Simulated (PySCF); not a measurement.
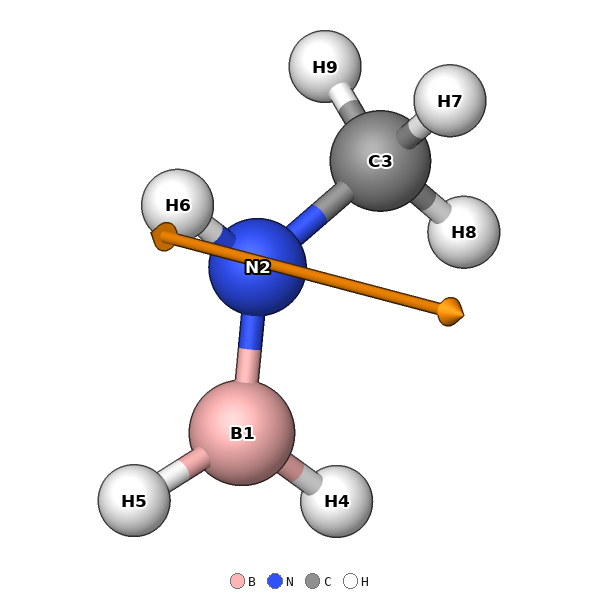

The double arrow shows the direction of the transition dipole to excited singlet state 6 (its length means nothing). The computed structure is the end point of a GFN2-xTB optimisation. No frequency run is at hand to confirm it as a minimum. Method: TDDFT ωB97X-D/def2-SVPD, vertical, gas phase, core orbitals frozen in the response (PySCF 2.14.0).

> Give its energy, strength and character.

8.94 eV (139 nm), oscillator strength 0.036, mainly HOMO → LUMO+2 (weight 0.71); transition dipole 1.03 D.

The geometry is semi-empirical. Around B such bond lengths and angles can be off by a tenth of an ångström or more and by several degrees, and values that hang on the shape move with them.

The TDDFT wB97X-D/def2-SVPD run behind this (9 atoms in its input) needed 5.9 s (wall time) on one thread of Arm Neoverse V1, with a peak memory of 0.45 GiB. The host was shared with other jobs.
